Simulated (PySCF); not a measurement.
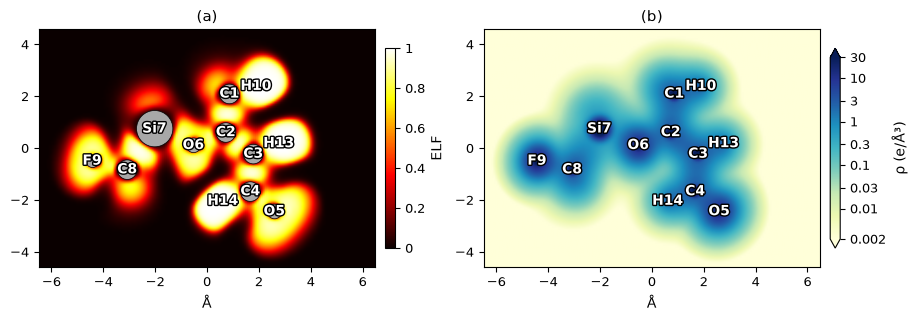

Figure. C5H9FO2Si (SMILES C/C(=C/C=O)O[SiH2]CF). (a) ELF; (b) electron density on the plane of atoms C4, C3 and H13. Grey discs cover the atomic cores in the ELF map.

Geometry: GFN2-xTB.

Computed with PBE0/pcSseg-1, SCF density, gas phase, non-relativistic in PySCF.

```yaml
atoms:
  - { symbol: C, position_ang: [-1.2962, -1.6039, 0.9140] }
  - { symbol: C, position_ang: [-1.1062, -0.3554, 0.1188] }
  - { symbol: C, position_ang: [-2.1304, 0.3244, -0.4316] }
  - { symbol: C, position_ang: [-1.9641, 1.5406, -1.2039] }
  - { symbol: O, position_ang: [-2.8638, 2.1673, -1.7101] }
  - { symbol: O, position_ang: [0.1506, 0.0780, -0.0380] }
  - { symbol: Si, position_ang: [1.6145, -0.4024, 0.5014] }
  - { symbol: C, position_ang: [2.7373, 0.8703, -0.3690] }
  - { symbol: F, position_ang: [4.0520, 0.6467, -0.0131] }
  - { symbol: H, position_ang: [-2.3465, -1.8670, 0.9805] }
  - { symbol: H, position_ang: [-0.7463, -2.4203, 0.4483] }
  - { symbol: H, position_ang: [-0.8934, -1.4627, 1.9158] }
  - { symbol: H, position_ang: [-3.1397, -0.0343, -0.3035] }
  - { symbol: H, position_ang: [-0.9129, 1.8722, -1.3012] }
  - { symbol: H, position_ang: [1.9252, -1.7651, 0.0678] }
  - { symbol: H, position_ang: [1.6979, -0.2840, 1.9571] }
  - { symbol: H, position_ang: [2.6993, 0.7993, -1.4595] }
  - { symbol: H, position_ang: [2.5139, 1.9025, -0.0855] }
```

Q: Describe what can be read from this map.

A: The section cuts through C, O, Si, F and H sites.
C–O (1.21 Å): ρ at the midpoint is about 3.3 e/Å³; the ELF peaks at about 0.85 between the atoms; a short, multiple covalent bond.
C–C (1.35 Å): ρ is about 2.3 e/Å³ halfway; the ELF peaks at about 0.95 between the atoms; localised, covalent bonding.
C–F (1.38 Å): the density is about 2 e/Å³ at the midpoint, with its minimum of 1.6 e/Å³ about 0.5 Å from C; the ELF peaks at about 0.85 between the atoms: a shared but strongly polarised pair.
Si–O (1.63 Å): ρ at the midpoint is about 1.1 e/Å³; the ELF peaks at about 0.85 between the atoms (a polar covalent bond).
C–Si (1.91 Å): the density is about 0.97 e/Å³ at the midpoint; the ELF peaks at about 1 between the atoms: a shared electron pair.
The ELF also peaks beside O5, F9 and O6, away from the bonds: lone-pair regions.

Run time: the PBE0/pcSseg-1 NMR shielding run behind this (18 atoms in its input) took 38 s of wall time on one thread of Arm Neoverse V2, with a peak memory of 0.93 GiB. The host was shared with other jobs, which can slow a run.
